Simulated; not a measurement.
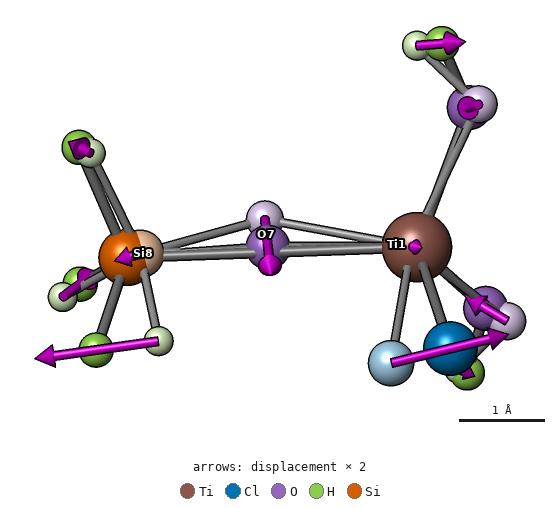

A relaxation of TiSiH5O3Cl. The starting structure is drawn faded, the final one solid; purple arrows show the displacements, magnified 2 times. The two geometries are superimposed by the best rigid fit.

The picture is a ball-and-stick view, seen at a tilt.

The run prepares the start of a later molecular dynamics calculation, from a guessed geometry.

Level of theory: RKS PBE0-D4/def2-SVP. (no spin polarisation; force threshold 0.02 eV/Å; at most 40 steps)

### What happened in the run?

An H atom moves most after the best rigid fit: 0.74 Å. By element the largest moves are H 0.74 Å, Cl 0.72 Å, O 0.71 Å, Si 0.16 Å, Ti 0.09 Å. Near-neighbour distances that change, for instance: Si–Ti 3.194 → 3.419 Å, O–Ti 1.920 → 1.766 Å, Cl–Ti 2.370 → 2.217 Å, H–O 1.010 → 0.962 Å. Bond angles that change, for instance: Ti–O–Si 125.0° → 169.0°, Ti–O–H 109.5° → 132.2°, Ti–O–H 109.5° → 132.1°. Among other motions, groups turn about O–Ti by about 25°. The energy falls by 30.3 kcal/mol in 12 accepted moves (13 points after the start). Largest force component: 3.3 eV/Å at the start, 0.0087 eV/Å at the end. The line search rejected the trial step at point 12 of the run, counted from 0.

Time and hardware: the PBE0-D4/def2-SVP relaxation behind this (11 atoms in its input) took 42 s (wall time) on 4 threads of AMD EPYC 7B13 (Zen 3), with a peak memory of 0.41 GiB. Launch command: `dft run input.yaml --threads 4 --pin off --max-ram 5120MiB --backend cpu --events-out ev --progress --plain --runs-dir out`. The host was shared, so the time is rough. The program was a development build.
